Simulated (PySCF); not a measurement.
Excited-state calculation, with input and output: Si2H5SF

- system: Si2H5SF
- method: TDDFT PBE0/def2-SVPD, vertical, gas phase, core orbitals frozen in the response (PySCF 2.14.0)

The geometry comes from this level: GFN2-xTB.

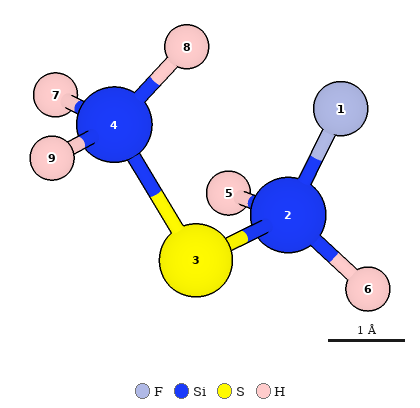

**Figure 1.** The structure (ball-and-stick view, seen at a tilt; atoms are numbered from 1 in the order of the input).

**Input**
```
{"job": {"kind": "uv", "xc": "PBE0", "basis": "def2-SVPD", "nstates": 6, "ntriplets": 2}, "charge": 0, "multiplicity": 1}
F      1.257606     1.573399     0.784498
Si     1.680389     0.106359     0.275393
S      0.117572    -1.264700     0.749008
Si    -1.669408    -0.228965     0.128712
H      1.838979     0.267887    -1.155858
H      2.828684    -0.297590     1.050309
H     -1.555971     0.026925    -1.303090
H     -1.775816     1.011318     0.882879
H     -2.708472    -1.188639     0.456360
```

The first line tells a small driver script what to run in PySCF; the rest is the geometry in Å.

Command:
```bash
OMP_NUM_THREADS=1 python <driver script> task.json out
```

**Output**
```
coarse grid: 9064 points
cycle   1  E = -1079.1011778193  dE =  1.006e-01  |g| = 5.014e-01  |ddm| = 3.276e+00
cycle   2  E = -1079.0461684109  dE =  5.501e-02  |g| = 7.742e-01  |ddm| = 1.253e+00
cycle   3  E = -1079.1503764314  dE = -1.042e-01  |g| = 5.487e-02  |ddm| = 6.579e-01
cycle   4  E = -1079.1509715789  dE = -5.951e-04  |g| = 2.418e-02  |ddm| = 1.202e-01
cycle   5  E = -1079.1511521187  dE = -1.805e-04  |g| = 3.242e-03  |ddm| = 4.850e-02
cycle   6  E = -1079.1511558262  dE = -3.707e-06  |g| = 4.989e-04  |ddm| = 7.861e-03
final grid: 74064 points
cycle   7  E = -1079.2679688776  dE = -8.052e-06  |g| = 3.296e-03  |ddm| = 3.428e-02
cycle   8  E = -1079.2679679996  dE =  8.780e-07  |g| = 3.575e-03  |ddm| = 1.254e-02
cycle   9  E = -1079.2679720794  dE = -4.080e-06  |g| = 2.497e-04  |ddm| = 6.889e-03
cycle  10  E = -1079.2679720995  dE = -2.004e-08  |g| = 8.639e-05  |ddm| = 4.485e-04
cycle  11  E = -1079.2679721008  dE = -1.344e-09  |g| = 2.567e-05  |ddm| = 9.646e-05
cycle  12  E = -1079.2679721009  dE = -1.210e-10  |g| = 6.916e-06  |ddm| = 3.154e-05
```

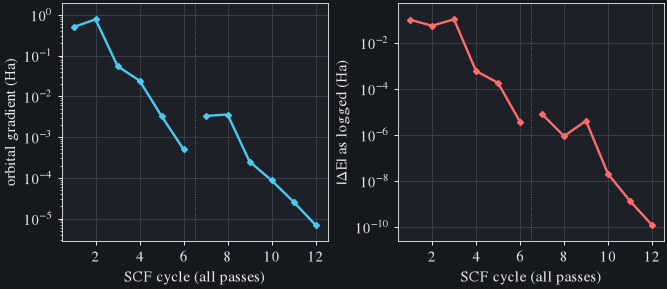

**Figure 2.** Convergence of the self-consistent field: orbital gradient and size of the energy change against the SCF cycle. The dotted line marks the change from a coarse to the final integration grid. The first 6 cycles use a coarse grid, the final grid takes over at cycle 7, and the field converges after 12 cycles in all.

```
converged SCF energy = -1079.2679721009

Static polarisability (au): isotropic 73.568, principal 61.913 68.966 89.826

Singlet excitations
state   eV       nm        f      main configurations
  1   5.8592    211.6   0.01568   H->L 0.97
  2   6.1761    200.7   0.01591   H->L+1 0.98
  3   6.6454    186.6   0.00548   H->L+2 0.93
  4   7.0667    175.4   0.01567   H-1->L 0.35, H->L+4 0.32, H->L+3 0.29
  5   7.2167    171.8   0.04639   H-1->L 0.58, H->L+3 0.28
  6   7.2958    169.9   0.00271   H->L+4 0.57, H->L+3 0.35

Triplet excitations (Tamm-Dancoff, eV): 5.4866 5.8956
```

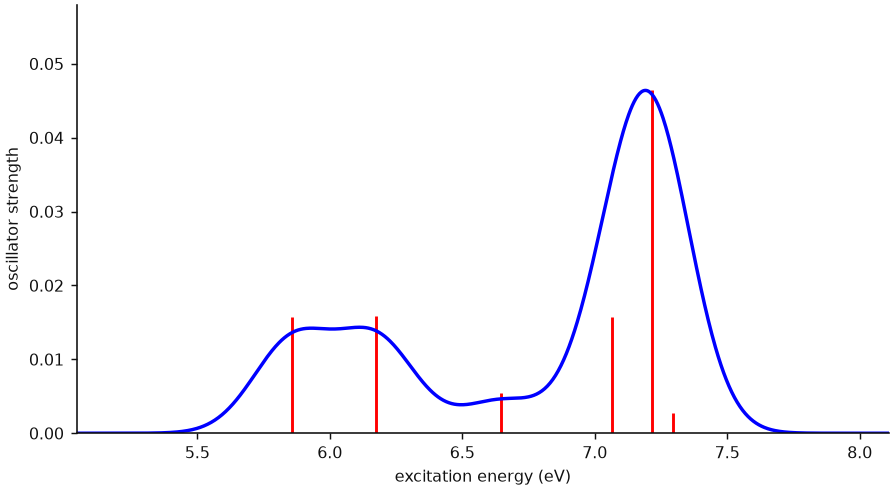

**Figure 3.** Computed excitations as sticks (degenerate states added up, dark ones marked on the axis), with a Gaussian envelope of 0.35 eV full width at half maximum, scaled to the tallest. Of the 6 states the lowest lies at 5.86 eV (f = 0.016); the strongest line is at 7.22 eV, or 172 nm (f = 0.046).

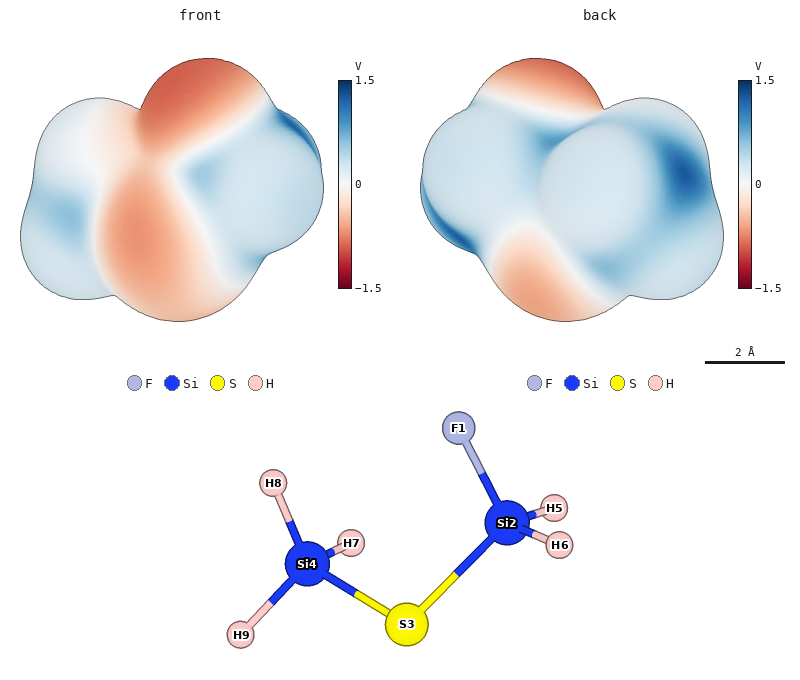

**Figure 4.** The electrostatic potential painted on the density surface at 0.001 e/bohr³, seen at a tilt and from behind; the colour scale runs from red (negative) to blue (positive). The bare structure is drawn below in the same view. Its dipole moment is 1.02 D.

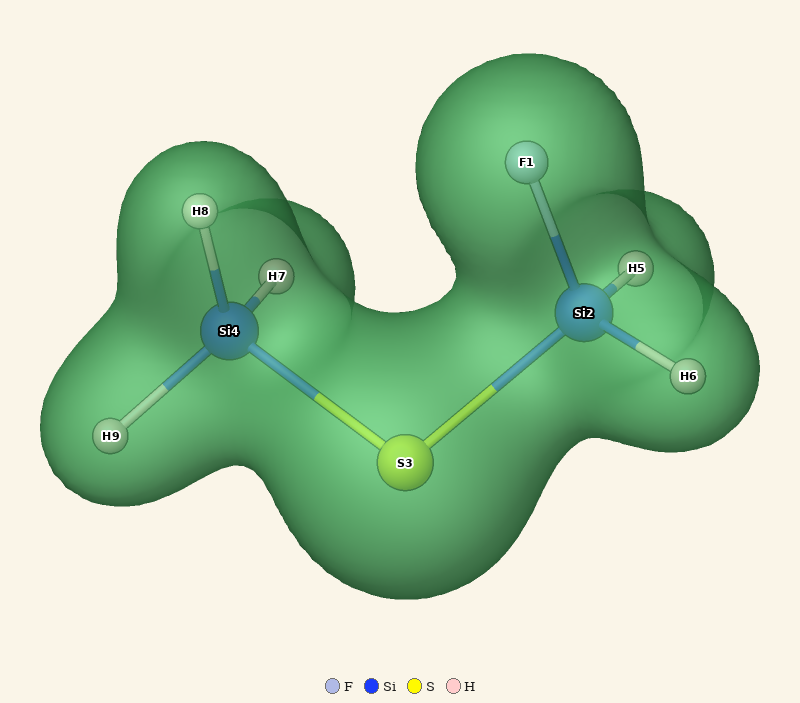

**Figure 5.** Isosurface of the total electron density at 0.2 e/Å³ (green), seen at a tilt. At this value the surface is in one piece. On the grid the lowest density along these lines, outside the cores, is 0.86 e/Å³ (Si–F, 1.61 Å), 0.64 e/Å³ (Si–S, 2.13 Å) and 0.84 e/Å³ (Si–H, 1.44 Å).

**Results in brief**

```tsv
quantity	value
outcome	converged
total energy	−1079.267972 hartree
HOMO	−7.66 eV
LUMO	−0.48 eV
dipole moment	1.02 D
mean polarisability	73.57 a.u.
lowest singlet excitation	5.86 eV
hardware	1 CPU thread, shared host
wall time	9.7 s
peak memory	0.57 GiB
```

Hardware used: one thread of Arm Neoverse V2. The machine was shared with other jobs.
